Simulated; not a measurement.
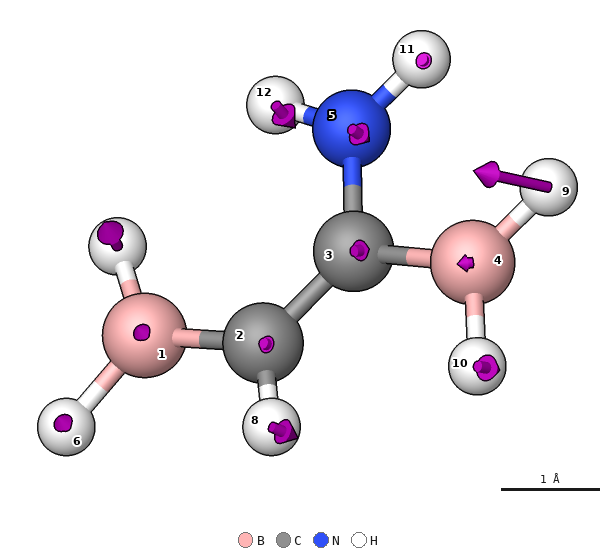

A relaxation of C₂H₇B₂N (coarse preliminary run). The starting structure is drawn; purple arrows show the displacements, at their true length. The two geometries are superimposed by the best rigid fit.

Style: ball-and-stick. Shown at a tilt.

The start comes from a force field.

The calculation used RKS PBE-D4/def2-SVP.

The input:
```yaml
crystal:
  periodic: [false, false, false]
  atoms:
    - {symbol: B, position_ang: [-1.454800, 1.408600, 0.294900]}
    - {symbol: C, position_ang: [-0.907500, 0.000100, 0.368300]}
    - {symbol: C, position_ang: [0.284800, -0.368400, -0.068800]}
    - {symbol: B, position_ang: [0.829800, -1.859900, 0.106600]}
    - {symbol: N, position_ang: [1.247600, 0.538700, -0.673300]}
    - {symbol: H, position_ang: [-2.593900, 1.662200, 0.693000]}
    - {symbol: H, position_ang: [-0.890500, 2.370800, -0.170400]}
    - {symbol: H, position_ang: [-1.523700, -0.716700, 0.808900]}
    - {symbol: H, position_ang: [1.827300, -2.204200, -0.212700]}
    - {symbol: H, position_ang: [0.029900, -2.662300, 0.622200]}
    - {symbol: H, position_ang: [2.173900, 0.212500, -0.949500]}
    - {symbol: H, position_ang: [1.054100, 1.563500, -0.785000]}
basis:
  gaussian: {orbitals: def2-SVP}
hamiltonian: {xc: pbe, dispersion: d4}
relax: {f_tol: 0.03, max_steps: 200}
```

Launched with:
```bash
dft run in.yaml --threads 4 --pin off --events-out ev --progress --plain --max-ram 10444MiB
```

Describe the change and its energy.

The largest move after the best rigid fit is that of H9, 1.02 Å. By element the largest moves are H 1.02 Å, N 0.33 Å, C 0.25 Å, B 0.19 Å. Among the contacts that change: B4–H9 1.102 → 1.221 Å, C3–N5 1.454 → 1.348 Å, C2–C3 1.322 → 1.409 Å, C2–H8 1.043 → 1.103 Å. Bond angles that change, for instance: C2–C3–B4 122.1° → 111.2°, B4–C3–N5 113.7° → 123.9°, C2–B1–H7 126.2° → 120.7°. Among other motions, groups turn about C3–B4 by about 45°, C2–C3 by about 25°. After 23 accepted moves (25 points after the start) the energy has fallen by 64.9 kJ/mol. The largest force component goes from 6 to 0.027 eV/Å. The line search rejected the trial steps at points 10, 11 of the run, counted from 0. Cost: 28 s on 4 threads of Arm Neoverse V1 (shared host).
